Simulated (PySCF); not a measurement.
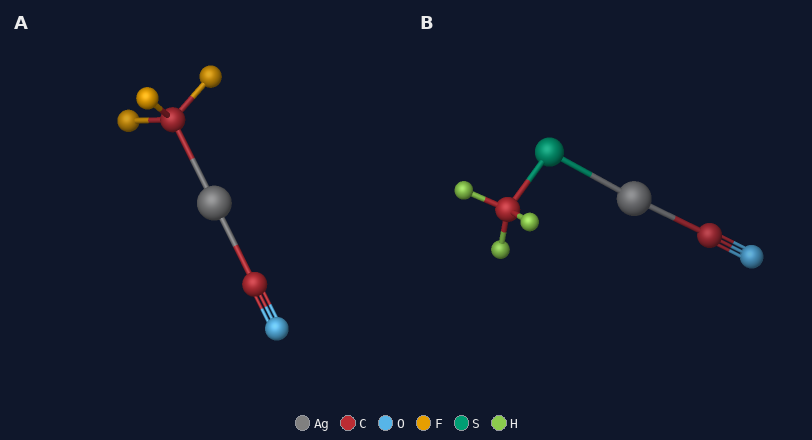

Two related species, optimised with PBE0-D3(BJ)/def2-SVP; properties computed with PySCF 2.14.0. Both: charge 0, singlet.

> What are A and B?

A is Ag(CO)(CF3), B is Ag(CO)(SMe).

Compare them. With CAM-B3LYP/def2-SVPD, core potentials on Ag: dipole moment (D), HOMO–LUMO gap (eV), HOMO energy (Kohn–Sham orbital) (eV), lowest vertical singlet excitation (eV), mean static polarisability (bohr³). With PBE0-D3(BJ)/def2-SVP: mean Ag–C length (Å).

| quantity | A | B |
| --- | --- | --- |
| dipole moment (D) | 6.82 | 4.87 |
| HOMO–LUMO gap (eV) | 6.75 | 5.51 |
| HOMO energy (Kohn–Sham orbital) (eV) | −8.57 | −7.01 |
| lowest vertical singlet excitation (eV) | 3.87 | 2.99 |
| mean static polarisability (bohr³) | 56.2 | 83.3 |
| mean Ag–C length (Å) | 2.082 | 2.017 |

Each is one conformer, and no frequency run is at hand to confirm it as a minimum.

Wall times with 7 to 8 atoms in the input: TDDFT CAM-B3LYP/def2-SVPD (2 runs), 51 s to 1.8 min each; PBE0-D3(BJ)/def2-SVP geometry optimisation (2 runs), 49 s to 2.6 min each. They ran on one thread (processor not recorded). Each time covers all that its run computed.
